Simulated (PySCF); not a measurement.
# Run report: GeH4O, single-point calculation

GeH4O, computed with RKS PBE0-D4/def2-TZVPP, density fitting (PySCF 2.14.0).

The geometry comes from this level: PBE0-D4/def2-TZVP.

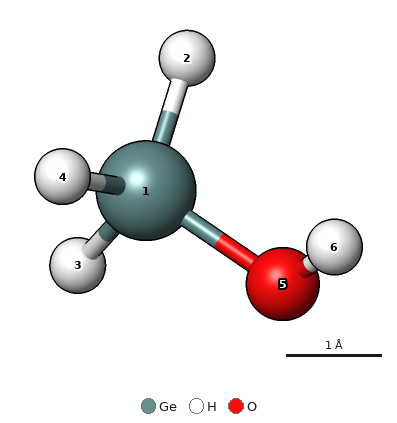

*The structure (ball-and-stick view, seen at a tilt; atoms are numbered from 1 in the order of the input). Sticks mark near contacts.*

Bond lengths as drawn: Ge–H 1.53 to 1.54 Å, Ge–O 1.78 Å and H–O 0.96 Å.

## Input
```python
import json, numpy as np
from pyscf import gto, scf, dft, mp, cc
EV, BOHR = 27.211386245988, 0.529177210903
mol = gto.M(atom="""
Ge -0.320291 0.988682 0.002294
H -0.236608 1.224666 -1.518542
H -1.733535 0.582323 0.428833
H 0.152827 2.251085 0.749396
O 0.695492 -0.403726 0.458214
H 1.621013 -0.272304 0.243012
""", basis="def2-tzvpp", charge=0, spin=0, max_memory=8670, verbose=0)
def mean_field(mol, dm=None):
    mf = dft.RKS(mol, xc="pbe0").density_fit()
    mf.conv_tol = 1e-9; mf.grids.level = 4
    mf.kernel(dm0=dm)
    if not mf.converged: mf = mf.newton().run(mf.mo_coeff, mf.mo_occ)
    assert mf.converged
    return mf
def d4(mol):
    from pyscf.dispersion.dftd4 import DFTD4Dispersion
    real = gto.M(atom=[(mol.atom_pure_symbol(i), mol.atom_coord(i)) for i in range(6)], unit='B', charge=mol.charge, spin=None, basis='def2-svp', verbose=0)
    r = DFTD4Dispersion(real, xc="pbe0", atm=True).get_dispersion(grad=True); return r["energy"], r["gradient"]
def energy_and_gradient(mol, dm=None):
    mf = mean_field(mol, dm); e, g = d4(mol)
    return mf, (mf.e_tot + e) * EV, (mf.nuc_grad_method().kernel()[:6] + g) * EV / BOHR
out = {}
mf = mean_field(mol); e = d4(mol)[0]
out.update(energy=(mf.e_tot + e) * EV, converged=True, dispersion=e * EV)
out['s2'] = mf.spin_square()[0]; out['nelec'] = mol.nelec
print(f"Total energy {out['energy']:.6f} eV, <S^2> {out['s2']:.4f}")
json.dump(out, open("out.json", "w"), default=float)
```

Launch command:
```bash
OMP_NUM_THREADS=4 python run.py
```

## The program's output
```
Total energy -58622.306850 eV, <S^2> 0.0000
```

## Key numbers

- outcome: converged
- total energy: −58622.3068 eV
- dispersion energy: −0.0549 eV
- hardware: 4 threads of Intel Xeon @ 2.50GHz, 180 GiB of memory available, shared host
- wall time: 9.3 s (CPU time 29 s)
- peak memory: 0.53 GiB
